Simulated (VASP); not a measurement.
# Vacuum and the quasiparticle gap of a sheet of ZrSe2

Wanted: the quasiparticle gap of a sheet of ZrSe2, and how far the repeats disturb it.

Calculated with VASP 6.6.1; PBE; plane waves and PAW (Zr_sv, Se), in the first sound run; inputs show where later runs differ.

### 1. The starting structure

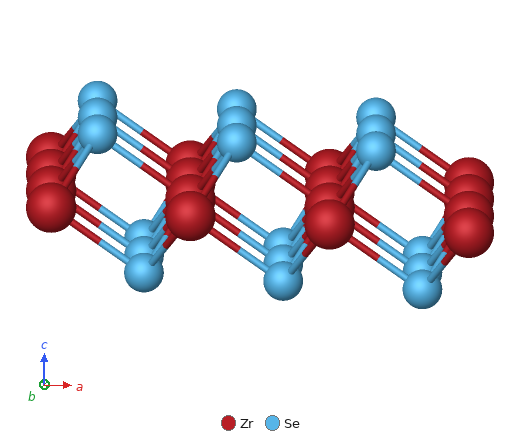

Start, viewed nearly edge on; zirconium red, selenium blue. 3×3×1 cells are drawn. Some periodic images of atoms are drawn too.

The cell holds 3 atoms: 1 Zr and 2 Se. Cell: a = 4.315 Å, b = 4.315 Å, c = 12.000 Å, α = 90.0°, β = 90.0°, γ = 120.0°. Vacuum lies along c.

### 2. Relaxation

The atoms are relaxed first inside the given cell, which is kept (ISIF = 2), since band edges depend on the positions.

Contents of INCAR:

```
SYSTEM = ZrSe2
PREC = Accurate
ENCUT = 400
EDIFF = 1E-06
NELM = 100
ISMEAR = 0
SIGMA = 0.05
LREAL = .FALSE.
ALGO = Normal
GGA = PE
NBANDS = 18
LASPH = .TRUE.
LWAVE = .FALSE.
LCHARG = .FALSE.
KPAR = 4
IBRION = 2
NSW = 60
ISIF = 2
EDIFFG = -0.01
```

Contents of POSCAR:

```
ZrSe2
1.0
    4.3153998800      0.0000000000      0.0000000000
   -2.1576999400      3.7372459236      0.0000000000
    0.0000000000      0.0000000000     12.0000000000
Zr Se
1 2
Direct
    0.0000000000      0.0000000000      0.5000000000
    0.3333333333      0.6666666667      0.6461259232
    0.6666666667      0.3333333333      0.3538740768
```

Contents of KPOINTS:

```
Automatic mesh
0
Gamma
6 6 1
0 0 0
```

The projector-augmented-wave data sets are Zr_sv and Se (PBE family, release 64).

The run is started by

```bash
mpirun -np 8 vasp_std
```

The log of the run:

```text
[banner, memory and clock lines left out]
running    8 mpi-ranks, on    1 nodes
 distrk:  each k-point on    2 cores,    4 groups
 distr:  one band on    1 cores,    2 groups

 POSCAR found type information on POSCAR ZrSe
 POSCAR found :  2 types and       3 ions
|                                                                             |
|           W    W    AA    RRRRR   N    N  II  N    N   GGGG   !!!           |
|           W    W   A  A   R    R  NN   N  II  NN   N  G    G  !!!           |
|           W    W  A    A  R    R  N N  N  II  N N  N  G       !!!           |
|           W WW W  AAAAAA  RRRRR   N  N N  II  N  N N  G  GGG   !            |
|           WW  WW  A    A  R   R   N   NN  II  N   NN  G    G                |
|           W    W  A    A  R    R  N    N  II  N    N   GGGG   !!!           |
|                                                                             |
|     For optimal performance we recommend to set                             |
|       NCORE = 2 up to number-of-cores-per-socket                            |
|     NCORE specifies how many cores store one orbital (NPAR=cpu/NCORE).      |
|     This setting can greatly improve the performance of VASP for DFT.       |
|     The default, NCORE=1 might be grossly inefficient on modern             |
|     multi-core architectures or massively parallel machines. Do your        |
|     Unfortunately you need to use the default for GW and RPA                |
|     calculations (for HF NCORE is supported but not extensively tested      |
|     yet).                                                                   |
|                                                                             |

 LDA part: xc-table for (Slater+PW92), standard interpolation
 POSCAR, INCAR and KPOINTS ok, starting setup
 FFT: planning ... GRIDC
 FFT: planning ... GRID_SOFT
 FFT: planning ... GRID
 WAVECAR not read
 entering main loop
       N       E                     dE             d eps       ncg     rms          rms(c)
DAV:   1     0.128333581454E+03    0.12833E+03   -0.95841E+03   300   0.872E+02
DAV:   2    -0.714123670966E+01   -0.13547E+03   -0.13294E+03   324   0.212E+02
DAV:   3    -0.207960182112E+02   -0.13655E+02   -0.13605E+02   462   0.549E+01
DAV:   4    -0.210410615396E+02   -0.24504E+00   -0.24435E+00   352   0.808E+00
DAV:   5    -0.210558223388E+02   -0.14761E-01   -0.14735E-01   388   0.126E+00    0.811E+00
DAV:   6    -0.178237229744E+02    0.32321E+01   -0.12821E+01   326   0.150E+01    0.340E+00
DAV:   7    -0.177640627030E+02    0.59660E-01   -0.83917E-01   316   0.424E+00    0.194E+00
DAV:   8    -0.177588585739E+02    0.52041E-02   -0.33319E-01   306   0.300E+00    0.884E-01
DAV:   9    -0.177487348050E+02    0.10124E-01   -0.14285E-01   286   0.172E+00    0.375E-01
DAV:  10    -0.177497448138E+02   -0.10100E-02   -0.44143E-02   324   0.931E-01    0.275E-01
DAV:  11    -0.177472074080E+02    0.25374E-02   -0.10702E-02   334   0.451E-01    0.512E-02
DAV:  12    -0.177472366943E+02   -0.29286E-04   -0.26938E-04   342   0.985E-02    0.409E-02
DAV:  13    -0.177472533087E+02   -0.16614E-04   -0.12627E-04   294   0.610E-02    0.434E-02
DAV:  14    -0.177472046743E+02    0.48634E-04   -0.22924E-04   312   0.626E-02    0.143E-02
DAV:  15    -0.177472517957E+02   -0.47121E-04   -0.19036E-05   304   0.219E-02    0.909E-03
DAV:  16    -0.177472571123E+02   -0.53167E-05   -0.14482E-05   328   0.140E-02    0.393E-03
DAV:  17    -0.177472647921E+02   -0.76798E-05   -0.36382E-06   328   0.748E-03    0.140E-03
DAV:  18    -0.177472648706E+02   -0.78451E-07   -0.25554E-07   168   0.211E-03
   1 F= -.17747265E+02 E0= -.17747265E+02  d E =-.177473E+02
 curvature:   0.00 expect dE= 0.000E+00 dE for cont linesearch  0.000E+00
 trial: gam= 0.00000 g(F)=  0.477E+00 g(S)=  0.000E+00 ort = 0.000E+00 (trialstep = 0.100E+01)
 search vector abs. value=  0.477E+00
 bond charge predicted
       N       E                     dE             d eps       ncg     rms          rms(c)
DAV:   1    -0.180975162576E+02   -0.35025E+00   -0.19977E+01   252   0.185E+01    0.194E+00
DAV:   2    -0.181763078948E+02   -0.78792E-01   -0.94718E-01   282   0.399E+00    0.704E-01
DAV:   3    -0.181744898962E+02    0.18180E-02   -0.15413E-02   342   0.643E-01    0.499E-01
DAV:   4    -0.181734274508E+02    0.10624E-02   -0.39021E-03   310   0.281E-01    0.266E-01
DAV:   5    -0.181733828377E+02    0.44613E-04   -0.22234E-03   286   0.209E-01    0.442E-02
DAV:   6    -0.181733750565E+02    0.77811E-05   -0.35319E-04   278   0.922E-02    0.183E-02
DAV:   7    -0.181733799938E+02   -0.49373E-05   -0.40611E-05   274   0.344E-02    0.124E-02
DAV:   8    -0.181733843826E+02   -0.43888E-05   -0.37626E-06   296   0.115E-02    0.271E-03
DAV:   9    -0.181733866677E+02   -0.22851E-05   -0.10977E-06   216   0.490E-03    0.273E-03
DAV:  10    -0.181733877104E+02   -0.10427E-05   -0.23930E-07   176   0.250E-03    0.299E-04
DAV:  11    -0.181733888140E+02   -0.11036E-05   -0.24673E-07   208   0.181E-03    0.110E-03
DAV:  12    -0.181733889680E+02   -0.15401E-06   -0.32027E-08   168   0.783E-04
   2 F= -.18173389E+02 E0= -.18173389E+02  d E =-.426124E+00
[...]
3 F= -.18771177E+02 E0= -.18771177E+02  d E =-.102391E+01
 curvature:  -2.23 expect dE=-0.261E-02 dE for cont linesearch -0.261E-02
 ZBRENT: extrapolating
 opt :   4.1459  next Energy=   -18.773525 (dE=-0.103E+01)
 bond charge predicted
       N       E                     dE             d eps       ncg     rms          rms(c)
DAV:   1    -0.187707321188E+02    0.44495E-03   -0.82529E-01   252   0.379E+00    0.331E-01
DAV:   2    -0.187734683030E+02   -0.27362E-02   -0.33818E-02   282   0.787E-01    0.141E-01
DAV:   3    -0.187734155211E+02    0.52782E-04   -0.56659E-04   388   0.126E-01    0.994E-02
DAV:   4    -0.187733802909E+02    0.35230E-04   -0.46680E-04   340   0.102E-01    0.167E-02
DAV:   5    -0.187733760255E+02    0.42654E-05   -0.65272E-05   294   0.405E-02    0.791E-03
DAV:   6    -0.187733773287E+02   -0.13032E-05   -0.20091E-06   298   0.706E-03    0.433E-03
DAV:   7    -0.187733789568E+02   -0.16281E-05   -0.12300E-06   224   0.559E-03    0.747E-04
DAV:   8    -0.187733802331E+02   -0.12764E-05   -0.29140E-07   184   0.283E-03    0.122E-03
DAV:   9    -0.187733822404E+02   -0.20073E-05   -0.32265E-07   228   0.185E-03    0.808E-04
DAV:  10    -0.187733830648E+02   -0.82443E-06   -0.20060E-07   234   0.154E-03
   4 F= -.18773383E+02 E0= -.18773383E+02  d E =-.102612E+01
 curvature:  -2.01 expect dE=-0.106E-04 dE for cont linesearch -0.106E-04
 trial: gam= 0.00000 g(F)=  0.526E-05 g(S)=  0.000E+00 ort =-0.158E-02 (trialstep = 0.163E+01)
 search vector abs. value=  0.526E-05
 reached required accuracy - stopping structural energy minimisation
```

Run time: 13 s. Hardware: 8 MPI ranks of Intel Xeon 6975P-C (Granite Rapids), shared host; peak memory 1.5 GiB.

Lines that name or quote the potential files are left out of all logs, and their timing lines are given in words.

Parts of OUTCAR (step 2):

```text
ion  position               nearest neighbor table
   1  0.000  0.000  0.500-   2 3.05   3 3.05   3 3.05   2 3.05   3 3.05   2 3.05
   2  0.333  0.667  0.646-   1 3.05   1 3.05   1 3.05
   3  0.667  0.333  0.354-   1 3.05   1 3.05   1 3.05

  LATTYP: Found a hexagonal cell.
 ALAT       =     4.3153998800
 C/A-ratio  =     2.7807388269

 Subroutine GETGRP returns: Found 12 space group operations
 (whereof 12 operations were pure point group operations)

The static configuration has the point symmetry D_3d.

 Found      7 irreducible k-points:

   k-points           NKPTS =      7   k-points in BZ     NKDIM =      7   number of bands    NBANDS=     18

   dimension x,y,z NGX =    28 NGY =   28 NGZ =   80
   dimension x,y,z NGXF=    56 NGYF=   56 NGZF=  160

   ENCUT  =  400.0 eV  29.40 Ry    5.42 a.u.   7.04  7.04 19.57*2*pi/ulx,y,z

   NELECT =      24.0000    total number of electrons

 k-points in reciprocal lattice and weights: Automatic mesh
   0.00000000  0.00000000  0.00000000       0.028
   0.16666667 -0.00000000  0.00000000       0.167
   0.33333333  0.00000000  0.00000000       0.167
   0.50000000 -0.00000000  0.00000000       0.083
   0.16666667  0.16666667  0.00000000       0.167
   0.33333333  0.16666667  0.00000000       0.333
   0.33333333  0.33333333  0.00000000       0.056

 average (electrostatic) potential at core
       1 -86.9042       2 -59.0690       3 -59.0690

 E-fermi :  -1.6621

 k-point     1 :       0.0000    0.0000    0.0000
  band No.  band energies     occupation
    ...
      8      -4.7342      2.00000
      9      -4.7233      2.00000
     10      -2.2137      2.00000
     11      -2.1999      2.00000
     12      -2.1999      2.00000
     13      -0.9103      0.00000
     14      -0.9103      0.00000
     15      -0.0034      0.00000
     16       2.4940      0.00000
     17       2.6353      0.00000
    ...

 k-point     2 :       0.1667   -0.0000    0.0000
  band No.  band energies     occupation
    ...
      8      -4.6106      2.00000
      9      -4.5868      2.00000
     10      -3.1680      2.00000
     11      -2.6689      2.00000
     12      -1.9749      2.00000
     13      -0.6760      0.00000
     14      -0.4270      0.00000
     15       0.2741      0.00000
     16       1.5816      0.00000
     17       2.3305      0.00000
    ...

 k-point     3 :       0.3333    0.0000    0.0000
  band No.  band energies     occupation
    ...
      8      -4.5269      2.00000
      9      -4.2550      2.00000
     10      -3.5167      2.00000
     11      -3.2129      2.00000
     12      -2.1571      2.00000
     13      -0.6175      0.00000
     14      -0.1246      0.00000
     15       0.0456      0.00000
     16       1.5067      0.00000
     17       2.2394      0.00000
    ...

  Total       -5.8129834     -5.8129834     -0.0198336     -0.0000000     -0.0000000      0.0000000
  in kB      -48.1233324    -48.1233324     -0.1641944     -0.0000000     -0.0000000      0.0000000
  external PRESSURE =     -32.1369531 kB  Pullay stress =       0.0000000 kB

  energy-cutoff  :      400.00
  volume of cell :      193.53
      direct lattice vectors                 reciprocal lattice vectors
     4.315399880  0.000000000  0.000000000     0.231728236  0.133788359  0.000000000
    -2.157699940  3.737245924  0.000000000     0.000000000  0.267576718  0.000000000
     0.000000000  0.000000000 12.000000000     0.000000000  0.000000000  0.083333333

 POSITION                                       TOTAL-FORCE (eV/Angst)
 -----------------------------------------------------------------------------------
      4.31540      0.00000      6.00000         0.000000      0.000000      0.000000
     -0.00000      2.49150      7.30894        -0.000000      0.000000      0.007384
      2.15770      1.24575      4.69106         0.000000     -0.000000     -0.007384
 -----------------------------------------------------------------------------------
    total drift:                                0.000000     -0.000000      0.000000

  FREE ENERGIE OF THE ION-ELECTRON SYSTEM (eV)
  ---------------------------------------------------
  free  energy   TOTEN  =       -18.7733830648 eV

  energy  without entropy=      -18.7733830648  energy(sigma->0) =      -18.77338306

 reached required accuracy - stopping structural energy minimisation

[... 3 further parts left out ...]
```

CONTCAR:

```
ZrSe2
   1.00000000000000
     4.3153998800000002    0.0000000000000000    0.0000000000000000
    -2.1576999400000001    3.7372459236000002    0.0000000000000000
     0.0000000000000000    0.0000000000000000   12.0000000000000000
  Zr              Se
     1     2
Direct
     1.0000000000000000    0.0000000000000000    0.5000000000000000
     0.3333333332999970    0.6666666667000030    0.6090785233215170
     0.6666666667000030    0.3333333332999970    0.3909214766784831
```

The run keeps the 12 symmetry operations of its start, so it cannot find a distortion of lower symmetry.

Step by step:

| step | energy less that of the first step (eV) | largest force (eV/Å) |
| --- | --- | --- |
| 1 | 0.0000 | 2.2227 |
| 2 | -0.4261 | 1.7419 |
| 3 | -1.0239 | 0.1101 |
| 4 | -1.0261 | 0.0074 |

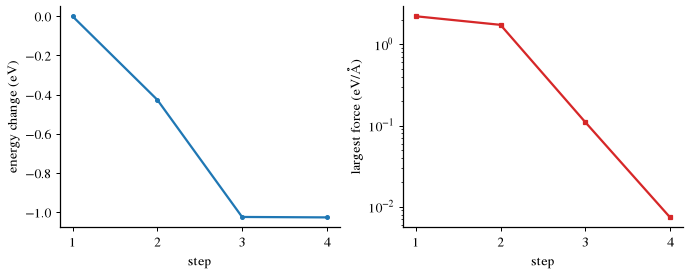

Energy and largest force along the relaxation.

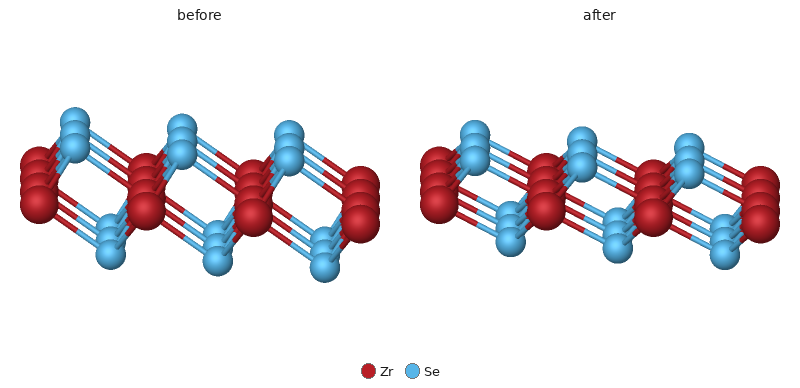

Before and after, at one scale.

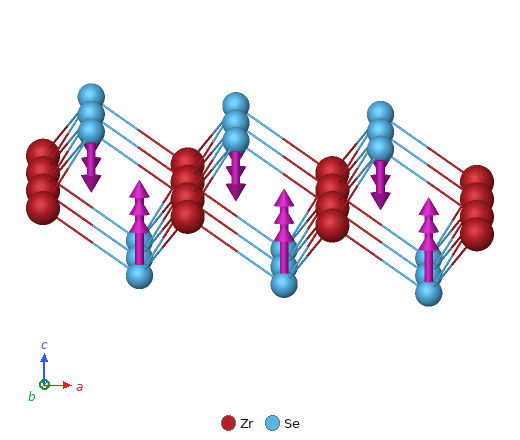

Displacements in the relaxation, exaggerated; the longest in the cell stands for 0.44 Å. 3×3×1 cells are drawn. Some periodic images of atoms are drawn too.

The atoms that moved most (Å):

| atom | dx | dy | dz | length |
| --- | --- | --- | --- | --- |
| Se2 | 0.000 | 0.000 | -0.445 | 0.445 |
| Se3 | 0.000 | 0.000 | 0.445 | 0.445 |

The relaxed structure:

```xyz
3
Lattice="4.3154 0.0000 0.0000 -2.1577 3.7372 0.0000 0.0000 0.0000 12.0000" Properties=species:S:1:pos:R:3
Zr    0.0000    0.0000    6.0000
Se    0.0000    2.4915    7.3089
Se    2.1577    1.2457    4.6911
```

Numbers from this step:

```
free energy (TOTEN) : -18.77 eV
Fermi energy        : -1.662 eV
```

At PBE, with these data sets, the largest force is down to 0.0074 eV/Å. The lattice constant was typed and isn't relaxed: the sheet is stretched, by 5.8 N/m.

(Continued in part 2 of 5.)

[Lines on the potential files, build, host, timing and source positions are cut from VASP's logs without a mark.]

[Logs are printed without paths, hosts, clocks, repeated set-up lines and the standing remarks that a program may print on its own settings, such as how far it seeks lower states.]

[Hosts, paths, dates, database ids (printed as entryN), source tags and the programs' standing remarks are cut or masked in the printed files.]

[Pressures printed for these runs are not shown converged in the cutoff: they can be off by several GPa and have the wrong sign.]

[In band tables of VASP the shares of atoms and orbitals are scaled to a sum of 1 inside the atoms' spheres.]
